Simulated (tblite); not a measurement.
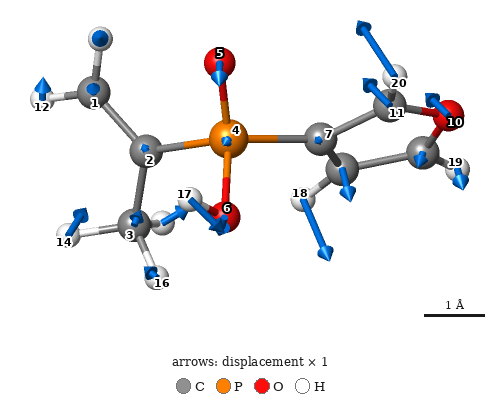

This is a relaxation of C₇H₉O₃P. The starting structure is drawn; blue arrows show the displacements, at their true length. The two geometries are superimposed by the best rigid fit.

A ball-and-stick model, seen from a free direction.

Method: GFN2-xTB geometry optimisation, gas phase (tblite 0.8.0). 

Q: What did the optimiser do to the structure, and how much energy did it gain?

A: After 164 geometry steps the energy has fallen by 15.1 kcal/mol. An H atom moves most after the best rigid fit: 1.57 Å. Largest moves by element: H 1.57 Å, C 0.86 Å, O 0.72 Å, P 0.19 Å. Some distances before and after: O–P 1.700 → 1.619 Å, C–H 1.130 → 1.088 Å, C–O 1.304 → 1.345 Å, C–C 1.381 → 1.421 Å. Among the angles between lasting bonds that change: O–C–H 126.9° → 117.2°, C–C–C 117.7° → 126.0°, O–C–H 126.1° → 118.6°. Groups turn about C–P by about 55°, O–P by about 40°, C–C by about 20°.
